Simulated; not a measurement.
**CHB (singlet): trial inputs and their diagnosis at distance C2–H3 = 1.083 Å**

2 inputs are run for CHB (singlet) as typed; the log has to tell whether the result can be used and what must change.

Method: the settings change from run to run; program: unnamed code, Gaussian basis.

## (1) The geometry

The geometry derives from a PBE0/def2-TZVP stationary point (not a proven minimum). One bond is set to the value named and the two fragments are kept rigid.

3 atoms, charge 0, spin multiplicity 1.

Atoms are counted from 1 here; the program's logs count them from 0.

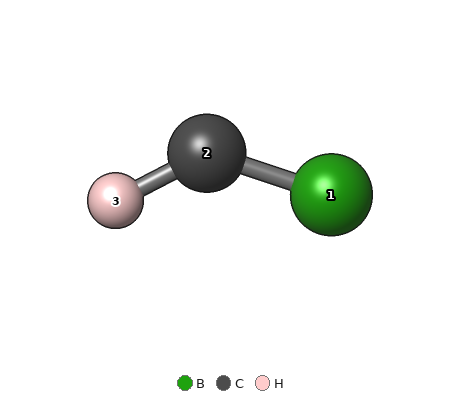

The structure; boron green, carbon dark grey, hydrogen pink; atoms are numbered from 1 in the order of the file.

## (2) Input 1

Contents of in.yaml:

```yaml
crystal:
  periodic: [false, false, false]
  atoms:
    - {symbol: B, position_ang: [0.000000, 0.084416, 0.783587]}
    - {symbol: C, position_ang: [0.000000, -0.120961, -0.584032]}
    - {symbol: H, position_ang: [0.000000, 0.535945, -1.445249]}
basis:
  gaussian: {orbitals: def2-SVP}
hamiltonian: {xc: pbe}
correlation: {method: sc_nevpt2, electrons: all, active_space: {window: {electrons: 2, orbitals: 2}}}
accuracy: high
scf: {lower_state_search: light}
```

Run with:

```sh
dft run in.yaml --threads 1 --pin off --events-out ev --progress --plain --max-ram 2393MiB
```

Log:

```text
Error: invalid value for `correlation.active_space`: it starts from restricted Hartree–Fock orbitals; set hamiltonian.xc: hf without magnetization.spin_polarized
```

Run time: 0.03 s. Hardware: 1 thread of Intel Xeon 6975P-C, shared host.

What is wrong: The run was refused. An active space is asked on a functional's orbitals. Fix: start from Hartree-Fock.

## (3) Input 2

Contents of in.yaml:

```yaml
crystal:
  periodic: [false, false, false]
  atoms:
    - {symbol: B, position_ang: [0.000000, 0.084416, 0.783587]}
    - {symbol: C, position_ang: [0.000000, -0.120961, -0.584032]}
    - {symbol: H, position_ang: [0.000000, 0.535945, -1.445249]}
basis:
  gaussian: {orbitals: 6-31G}
correlation: {method: sc_nevpt2, electrons: all, active_space: {window: {electrons: 2, orbitals: 2}}}
magnetization: {spin_polarized: true, initial_magnetization: 0}
```

The command is unchanged.

Log:

```text
Error: invalid value for `correlation.active_space`: it starts from restricted Hartree–Fock orbitals; set hamiltonian.xc: hf without magnetization.spin_polarized
```

It took 0.03 s on 1 thread of Intel Xeon 6975P-C, shared host.

Diagnosis: The run was refused. An active space is asked on unrestricted orbitals. Cure: drop spin_polarized: true.

## (4) Summary

```
input                 level    ended                                                cause    time
    1  NEVPT2(2,2)/def2-SVP  refused  an active space is asked on a functional's orbitals  0.03 s
    2     NEVPT2(2,2)/6-31G  refused    an active space is asked on unrestricted orbitals  0.03 s
```

2 refused.
